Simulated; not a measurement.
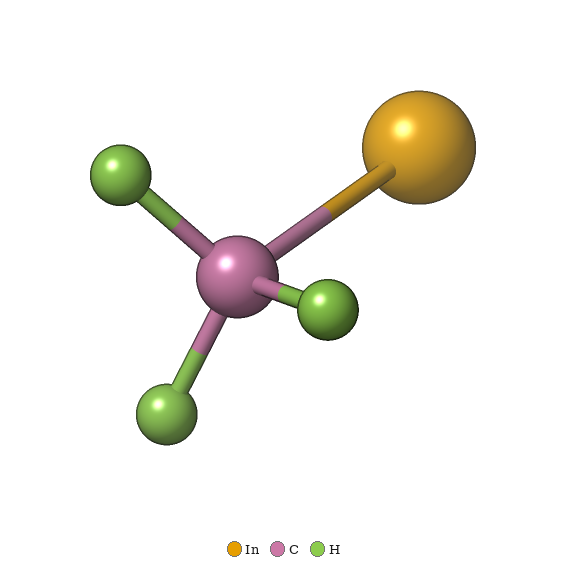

Computed geometry: PBE0-D4/def2-TZVP optimisation.

> What is the molecular formula?

CH₃In, 5 atoms: 1 carbon, 3 hydrogen and 1 indium.

> Which point group does it belong to?

C3v.

> Count the bonded pairs by element.

3 C–H, 1 C–In. Sticks follow a distance rule.

> How many atoms are distinct by symmetry?

3: 1 In, 1 C, 3 H.

More results for the same structure follow; atom numbers are the same in all pictures, views and colours differ.

## Thermal motion

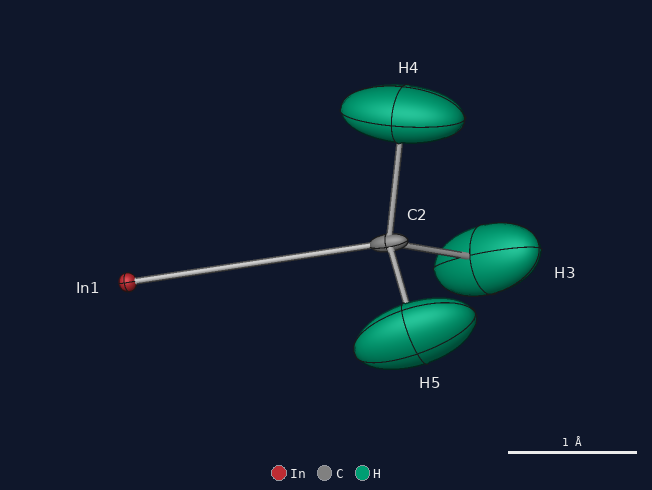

Displacement ellipsoids at the 50 % level, enlarged 2 times, from the internal vibrations of the free molecule (harmonic, no overall translation or rotation; no half-axis is drawn under 0.075 Å). Vibrations computed with RKS PBE0-D4/def2-TZVP, core potentials on In. Temperature: 200 K.

List U_eq and the three principal root-mean-square amplitudes for each kind of atom.

| atom | U_eq (Å²) | rms amplitudes (Å) |
| --- | --- | --- |
| In1 | 0.00002 | 0.001, 0.001, 0.007 |
| C2 | 0.0012 | 0.022, 0.022, 0.052 |
| H3, H4, H5 | 0.0135 | 0.073, 0.090, 0.164 |

## Electronic properties

Properties computed with RKS PBE0-D4/def2-TZVPP, core potentials on In.

> What is the HOMO–LUMO gap?

3.95 eV.

> What is the HOMO energy (Kohn–Sham orbital)?

−5.38 eV.

## Charges

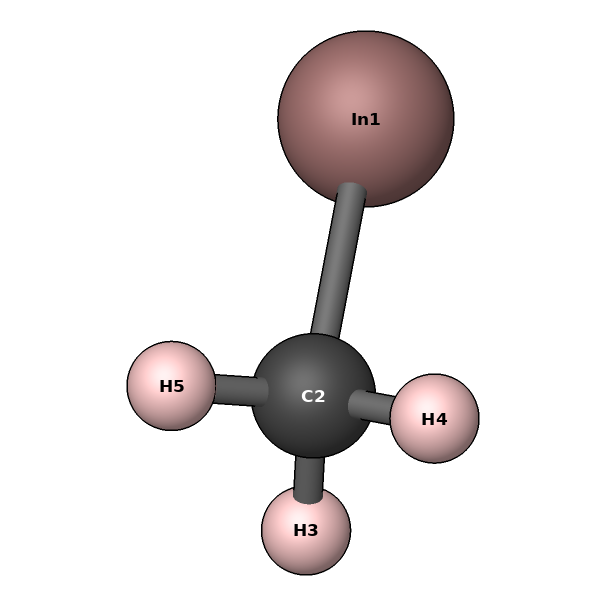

The questions are on Mulliken charges. Properties computed with RKS PBE0-D4/def2-TZVP, core potentials on In.

List the Mulliken charges.

```
atom  value (e)
 In1       0.37
  C2      −0.75
  H3       0.13
  H4       0.13
  H5       0.13
```

Mulliken values depend strongly on the basis set and can even reverse the polarity of a bond.

Wall time of the runs with 5 atoms in the input: PBE0-D4/def2-TZVPP, 15 s; PBE0-D4/def2-TZVP relaxation, 24 s; PBE0-D4/def2-TZVP vibrational analysis, 84 s. They ran on one NVIDIA H100 GPU, with 3 threads (processor not recorded). The times give a sense of scale, and aren't a controlled comparison. Some GPUs were shared, so the times are rough. The program was a development build.
